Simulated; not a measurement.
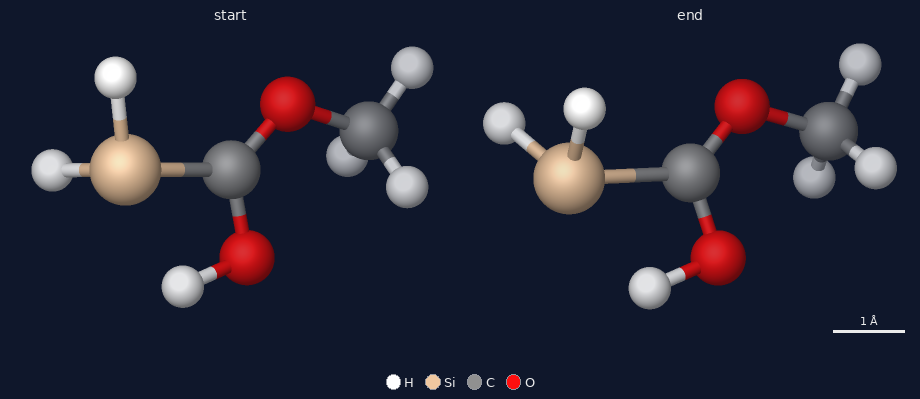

The structure of C2H6O2Si before (left) and after (right) a constrained relaxation, at one scale.

A ball-and-stick model, seen at a tilt.

The reaction that was planned forms H1–O6 and breaks H1–Si2 (atoms numbered from 1 in input order).

These are results of RKS PBE0-D4/def2-SVP, not measurements.

The input:
```yaml
crystal:
  periodic: [false, false, false]
  atoms:
    - {symbol: H, position_ang: [1.198400, -1.501200, -0.905200]}
    - {symbol: Si, position_ang: [1.677500, -1.158500, 0.994200]}
    - {symbol: C, position_ang: [0.303100, -0.241900, 0.086300]}
    - {symbol: O, position_ang: [-0.457700, 0.755200, 0.401900]}
    - {symbol: C, position_ang: [-1.313200, 1.309600, -0.599600]}
    - {symbol: O, position_ang: [0.276100, -0.742600, -1.110400]}
    - {symbol: H, position_ang: [0.870400, -2.312300, 1.427200]}
    - {symbol: H, position_ang: [2.023600, -0.457300, 2.230700]}
    - {symbol: H, position_ang: [-1.722000, 2.226200, -0.182300]}
    - {symbol: H, position_ang: [-2.115000, 0.608400, -0.835700]}
    - {symbol: H, position_ang: [-0.741300, 1.514500, -1.507000]}
basis:
  gaussian: {orbitals: def2-SVP}
hamiltonian: {xc: pbe0, dispersion: d4}
relax: {f_tol: 0.04, max_steps: 150, escape_saddle: false, constraints: [{distance: [0, 5]}, {distance: [0, 1]}]}
```

Run as
```bash
dft run in.yaml --threads 4 --pin off --events-out ev --progress --plain --max-ram 9574MiB
```

Describe what moved and what it gained.

Over 11 accepted moves (12 points after the start) the energy falls by 0.202 eV. The largest force component goes from 0.89 to 0.033 eV/Å. The line search rejected the trial step at point 5 of the run. The atom that moves furthest after the best rigid fit is H7 (0.68 Å). Largest moves by element: H 0.68 Å, Si 0.34 Å, O 0.21 Å, C 0.06 Å. Near-neighbour distances that change, for instance: Si2–C3 1.885 → 1.976 Å, Si2–H8 1.463 → 1.513 Å, Si2–H7 1.473 → 1.513 Å, C3–O6 1.298 → 1.270 Å. Among the angles between lasting bonds that change: C3–Si2–H8 110.3° → 102.3°, C3–Si2–H7 97.1° → 102.2°, H7–Si2–H8 104.9° → 101.7°. Groups turn about Si2–C3 by about 45°. Cost: 15 s on 4 threads of Arm Neoverse V2, on a shared host.
